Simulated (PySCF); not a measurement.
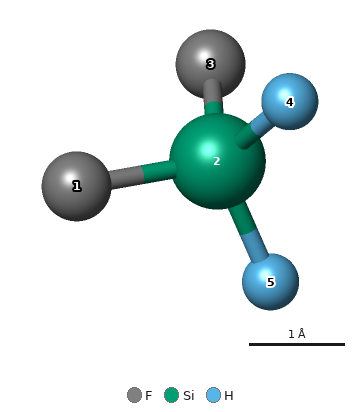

**Figure 1.** The structure as given in the input (ball-and-stick view, seen at a tilt; atoms are numbered from 1 in the order of the input).

# SiH₂F₂: frequency calculation

System: SiH₂F₂.
Method: B3LYP/pcSseg-2 displacements along normal modes, gas phase (PySCF 2.14.0).

The input sets isotopic masses.

**Input**
```
{"job": {"xc": "B3LYP", "basis": "pcSseg-2", "grid": 2, "temperatures": [200, 350], "kind": "vib", "mass_numbers": [19, 28, 19, 2, 1]}, "charge": 0, "multiplicity": 1}
F     -1.247005    -0.920708    -0.046458
Si     0.005516     0.057794    -0.004323
F      1.313885    -0.806208    -0.268778
H     -0.132355     1.038196    -1.089621
H      0.094447     0.642335     1.340438
```

The first line tells a small driver script what to run in PySCF; the rest is the geometry in Å.

Command:
```bash
OMP_NUM_THREADS=1 python <driver script> task.json out
```

**Log**
```
mode    cm-1    km/mol   phi_rrr   E(+)/cm-1  E(-)/cm-1
  1    314.80    18.25     -33.6      55.50      57.98
  2    579.21     6.59      -0.7     103.55     105.86
  3    604.36    98.45     -16.1     107.48     110.65
  4    847.96    39.29     115.4     156.41     149.08
  5    854.14    10.86      -8.8     150.79     157.56
  6    906.87   175.89      67.8     166.67     160.66
  7    959.19   292.03       0.6     171.75     173.97
  8   1650.34    71.95    -760.6     271.44     326.03
  9   2293.35   105.82   -1249.6     371.18     460.90
```

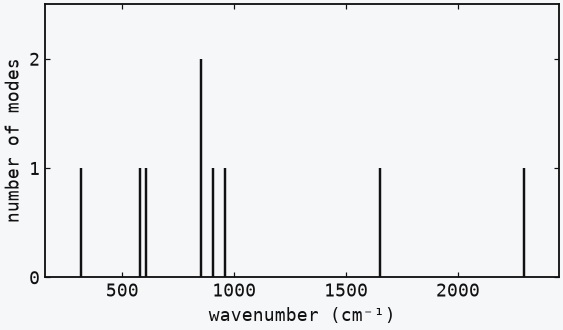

**Figure 2.** Harmonic vibrational wavenumbers from the force constants; neighbouring modes closer than 9 cm⁻¹ are counted in one stick. 9 modes from 315 to 2293 cm⁻¹, none imaginary.

**Key numbers**

```json
{"quantity": "outcome", "value": "converged"}
{"quantity": "wavenumbers, lowest and highest", "value": "315 and 2293 cm⁻¹"}
{"quantity": "hardware", "value": "1 CPU thread, shared host"}
{"quantity": "wall time", "value": "1.8 min"}
{"quantity": "peak memory", "value": "0.59 GiB"}
```

Hardware: one thread of AMD EPYC 7B13. The machine was shared with other jobs.
